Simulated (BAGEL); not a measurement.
# B3LYP/aug-cc-pVDZ (density fitting with qzvpp-jkfit) run of BPH4Cl− (SMILES P[BH2-]Cl)

What is the energy change on altering one bond length of BPH4Cl− at B3LYP/aug-cc-pVDZ (density fitting with qzvpp-jkfit)? 

The calculation is run with BAGEL 1.2.2.

### Step 1. Starting point

BPH4Cl− has 7 atoms, charge -1, and is taken as a singlet. As SMILES, `P[BH2-]Cl`. The shape is that of a GFN2-xTB optimisation. This is one conformer, not always the lowest.

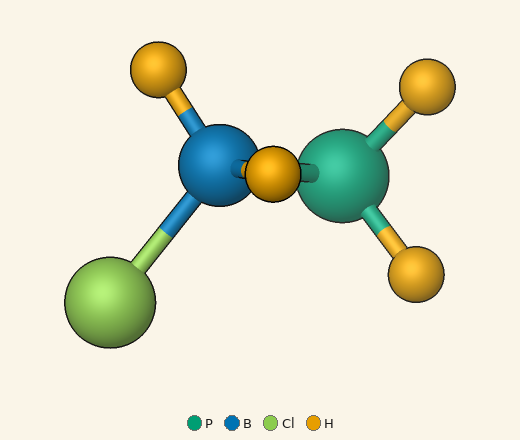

The structure, seen from a chosen angle (phosphorus teal, boron blue, chlorine green, hydrogen amber).

### Step 2. A single-point energy at B3LYP/aug-cc-pVDZ (density fitting with qzvpp-jkfit)

The input, dft.json:

```json
{ "bagel" : [

{
  "title" : "molecule",
  "basis" : "aug-cc-pvdz.json",
  "df_basis" : "qzvpp-jkfit",
  "angstrom" : true,
  "geometry" : [
    { "atom" : "P", "xyz" : [   -1.254890,    0.303230,   -0.113500 ] },
    { "atom" : "B", "xyz" : [    0.635280,   -0.030820,    0.389500 ] },
    { "atom" : "Cl", "xyz" : [    0.664850,   -1.615020,    1.354400 ] },
    { "atom" : "H", "xyz" : [   -1.363360,   -0.640060,   -1.119330 ] },
    { "atom" : "H", "xyz" : [   -1.001300,    1.302730,   -1.037310 ] },
    { "atom" : "H", "xyz" : [    1.315820,   -0.173880,   -0.586990 ] },
    { "atom" : "H", "xyz" : [    1.003600,    0.853800,    1.113230 ] }
  ]
},
{ "title" : "ks", "xc_func" : "b3lyp", "charge" : -1 },
{ "title" : "print", "file" : "orbitals.molden", "orbitals" : true }

]}
```

The basis set aug-cc-pVDZ is read from a file made from the Basis Set Exchange's data (not shown).

Command:

```sh
BAGEL_NUM_THREADS=1 BAGEL dft.json > dft.out
```

Output:

```text
* using 1 threads per process

  ===============================================================
  ===============================================================

  *** Geometry ***

  { "atom" : "P", "xyz" : [     -2.371398,      0.573022,     -0.214484 ] },
  { "atom" : "B", "xyz" : [      1.200505,     -0.058241,      0.736048 ] },
  { "atom" : "Cl", "xyz" : [      1.256384,     -3.051945,      2.559445 ] },
  { "atom" : "H", "xyz" : [     -2.576377,     -1.209538,     -2.115227 ] },
  { "atom" : "H", "xyz" : [     -1.892183,      2.461803,     -1.960232 ] },
  { "atom" : "H", "xyz" : [      2.486539,     -0.328586,     -1.109250 ] },
  { "atom" : "H", "xyz" : [      1.896529,      1.613448,      2.103700 ] },

  Number of auxiliary basis functions:      403

  Since a DF basis is specified, we compute 2- and 3-index integrals:
    o Being stored without compression. Storage requirement is 0.041 GB

  Number of basis functions:      113
  Number of electrons      :       41

    * METHOD: MOLECULE                             0.17

  *** Kohn-Sham DFT ***

    * Removing 12033 points whose weight is below 1.00e-10
    * Grid points: 92309

  === Nuclear Repulsion ===
   125.2316167133

       - DIIS with orbital gradients will be used.

  === KS iteration (b3lyp / aug-cc-pvdz.json) ===
      0       -808.18562551          0.07027154           0.35
      1       -805.62001472          0.10959623           0.35
      2       -788.51167284          0.11779880           0.33
      3       -796.72667520          0.18208881           0.32
      4       -826.68000429          0.05505869           0.32
      5       -828.34117584          0.03187374           0.32
      6       -828.85447063          0.01076716           0.34
      7       -828.92001394          0.00683733           0.35
      8       -828.94466396          0.00082114           0.35
      9       -828.94533488          0.00025938           0.33
     10       -828.94537267          0.00007229           0.33
     11       -828.94537677          0.00001372           0.32
     12       -828.94537688          0.00000433           0.33
     13       -828.94537689          0.00000078           0.33
     14       -828.94537689          0.00000019           0.34
     15       -828.94537689          0.00000010           0.32
     16       -828.94537689          0.00000003           0.32
     17       -828.94537689          0.00000001           0.32
    * SCF iteration converged.

    * Permanent dipole moment:
           (    0.177058,     0.167730,     0.183705) a.u.

    * METHOD: KS                                   6.40

    * METHOD: PRINT                                0.02

  ===============================================================
```

Run time: 6.9 s. Hardware: 1 thread of Arm Neoverse V2, shared host; peak memory 0.48 GiB.

### Step 3. The distorted shape

The input, dft.json:

```json
{ "bagel" : [

{
  "title" : "molecule",
  "basis" : "aug-cc-pvdz.json",
  "df_basis" : "qzvpp-jkfit",
  "angstrom" : true,
  "geometry" : [
    { "atom" : "P", "xyz" : [      -2.199965,       0.470253,      -0.364997 ] },
    { "atom" : "B", "xyz" : [       0.635280,      -0.030820,       0.389500 ] },
    { "atom" : "Cl", "xyz" : [       0.664850,      -1.615020,       1.354400 ] },
    { "atom" : "H", "xyz" : [      -2.308435,      -0.473037,      -1.370827 ] },
    { "atom" : "H", "xyz" : [      -1.946375,       1.469753,      -1.288807 ] },
    { "atom" : "H", "xyz" : [       1.315820,      -0.173880,      -0.586990 ] },
    { "atom" : "H", "xyz" : [       1.003600,       0.853800,       1.113230 ] }
  ]
},

{
  "title" : "ks",
  "xc_func" : "b3lyp",
  "charge" : -1
},

{
  "title" : "print",
  "file" : "orbitals.molden",
  "orbitals" : true
}

]}
```

The basis set aug-cc-pVDZ is read from a file made from the Basis Set Exchange's data (not shown).

Command:

```sh
BAGEL_NUM_THREADS=1 BAGEL dft.json > dft.out
```

Output:

```text
* using 1 threads per process

  ===============================================================
  ===============================================================

  *** Geometry ***

  { "atom" : "P", "xyz" : [     -4.157331,      0.888649,     -0.689744 ] },
  { "atom" : "B", "xyz" : [      1.200505,     -0.058241,      0.736048 ] },
  { "atom" : "Cl", "xyz" : [      1.256384,     -3.051945,      2.559445 ] },
  { "atom" : "H", "xyz" : [     -4.362310,     -0.893910,     -2.590488 ] },
  { "atom" : "H", "xyz" : [     -3.678116,      2.777431,     -2.435492 ] },
  { "atom" : "H", "xyz" : [      2.486539,     -0.328586,     -1.109250 ] },
  { "atom" : "H", "xyz" : [      1.896529,      1.613448,      2.103700 ] },

  Number of auxiliary basis functions:      403

  Since a DF basis is specified, we compute 2- and 3-index integrals:
    o Being stored without compression. Storage requirement is 0.041 GB

  Number of basis functions:      113
  Number of electrons      :       41

    * METHOD: MOLECULE                             0.16

  *** Kohn-Sham DFT ***

    * Removing 10672 points whose weight is below 1.00e-10
    * Grid points: 93670

  === Nuclear Repulsion ===
   105.9843182894

       - DIIS with orbital gradients will be used.

  === KS iteration (b3lyp / aug-cc-pvdz.json) ===
      0       -800.45464838          0.06694678           0.37
      1       -808.89470649          0.09045822           0.35
      2       -778.11590722          0.08267314           0.36
      3       -782.26772661          0.11236054           0.37
      4       -824.47769544          0.06642352           0.36
      5       -828.70300814          0.01681189           0.35
      6       -828.87019087          0.00735014           0.35
      7       -828.89475579          0.00230782           0.34
      8       -828.89827899          0.00059660           0.34
      9       -828.89851702          0.00017441           0.34
     10       -828.89853373          0.00002075           0.34
     11       -828.89853403          0.00000704           0.34
     12       -828.89853406          0.00000277           0.34
     13       -828.89853407          0.00000057           0.34
     14       -828.89853407          0.00000021           0.34
     15       -828.89853407          0.00000005           0.34
     16       -828.89853407          0.00000003           0.34
     17       -828.89853407          0.00000001           0.34
    * SCF iteration converged.

    * Permanent dipole moment:
           (   -0.594938,     0.494895,    -0.196068) a.u.

    * METHOD: KS                                   6.73

    * METHOD: PRINT                                0.02

  ===============================================================
```

Wall time 7.2 s (1 thread of Arm Neoverse V2, shared host); peak memory 0.48 GiB.

### Step 4. Summary of results

At B3LYP/aug-cc-pVDZ (density fitting with qzvpp-jkfit):

| quantity | value |
| --- | --- |
| first shape: total energy | -828.94538 Eh |
| first shape: HOMO energy | -1.49 eV |
| first shape: LUMO energy | 3.08 eV |
| first shape: HOMO–LUMO gap (to an unbound level, set by the basis) | 4.57 eV |
| distorted shape: total energy | -828.89853 Eh |
| distorted shape: HOMO energy | -0.86 eV |
| distorted shape: LUMO energy | 2.94 eV |
| distorted shape: HOMO–LUMO gap (to an unbound level, set by the basis) | 3.80 eV |
| energy change with the P1–B2 bond stretched from 1.984 to 2.976 Å | 1.275 eV |

What this shows: With the P1–B2 bond stretched from 1.984 to 2.976 Å the energy rises by 1.27 eV (123 kJ/mol). The first shape isn't relaxed at this level, so the change isn't measured from a minimum.
